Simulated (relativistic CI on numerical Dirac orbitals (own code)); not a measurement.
# Re⁶⁺: relativistic CI calculation

System: Re⁶⁺.
Method: Dirac-Coulomb-Breit CI, KLI orbitals optimised for each configuration, model QED (radiative potential, 1s self-energy scaled to tabulated hydrogen-like ionisation energies), valence Slater integrals scaled by 0.7, multiplet model of core-to-valence dipole absorption in a parametric crystal field (relativistic CI on numerical Dirac orbitals, in-house).

### Input
```
atom Re  Z=75  charge=6  electrons=69
nucleus A=187  rms_radius_fm=5.3698
hamiltonian dirac-coulomb  breit=on  qed=on  c_scale=1
orbitals kli  potential=per-configuration
slater_scale 0.7
correlation none
mixing on
configurations
  [Xe] 4f14 5d
  [Kr] 4d10 4f14 5s2 5p5 5d2
end
absorption O2,3 T=80 lorentz=0.6 gauss=0.3
crystal_field Oh 10Dq=47650
```

The program writes its results to a structured record and prints no log; tables and figures of this report are taken from that record.

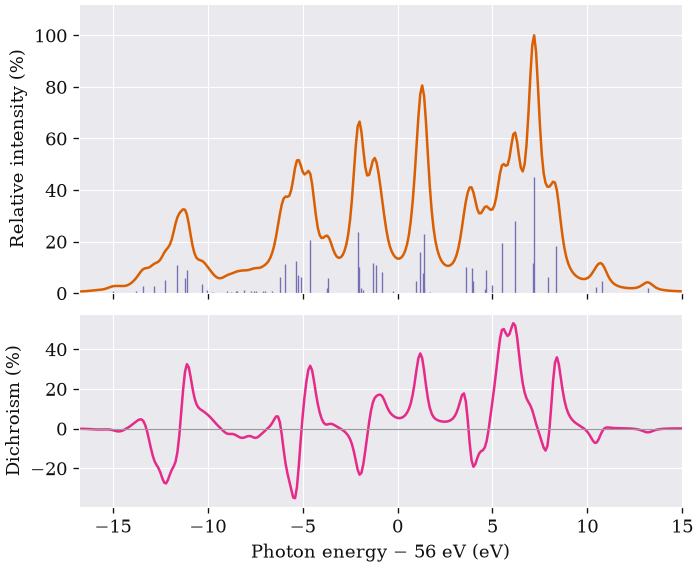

Figure 1. O₂,₃ X-ray absorption of Re⁶⁺, [Xe] 4f¹⁴ 5d, in a field of Oh symmetry with 10Dq = 47,650 cm⁻¹. Sticks are the strongest transitions, on a scale of their own. Multiplet model: relativistic Dirac–Coulomb–Breit theory, one configuration a step, Slater integrals scaled by 0.7, 80 K, Voigt broadening (Lorentzian 0.6 eV, Gaussian 0.3 eV full widths), computed with a radial Dirac CI code. Dichroism is for the ground state at zero temperature, magnetised by an exchange field of 10 meV on Sz. The main maxima lie at 44.7 eV (32), 50.8 eV (52), 51.3 eV (47), 54.0 eV (67), 54.8 eV (52), 57.3 eV (81), 59.9 eV (41), 60.7 eV (34), 61.6 eV (50), 62.2 eV (62), 63.2 eV (100) and 64.2 eV (43), heights in % of the largest; the centroid is at 56.3 eV. The ground state has S = 0.50. The circular dichroism (Δm = −1 less Δm = +1) is largest at 62.1 eV, 53 % of the isotropic maximum. The magnetised ground state has ⟨Lz⟩ = 0.99 and ⟨Sz⟩ = −0.49.

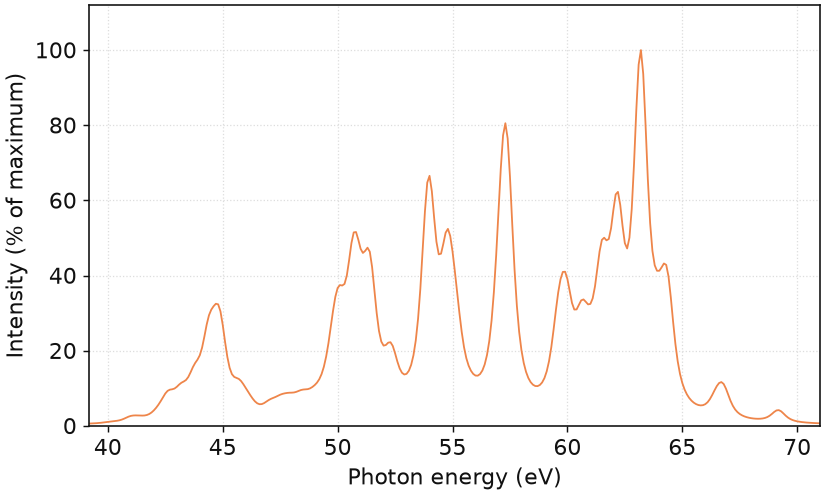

Figure 2. O₂,₃ X-ray absorption of Re VII (Re⁶⁺), [Xe] 4f¹⁴ 5d, in a field of Oh symmetry with 10Dq = 47,650 cm⁻¹. The ground state has S = 0.50.

### Summary

- outcome: converged
- hardware: 1 CPU thread, shared host

### Notes

Limits: free-ion energies, so absolute edge positions are off by a few eV from solids; core and valence shell share one n, so the strongest features autoionise and are far broader and can lie several eV off in experiment.
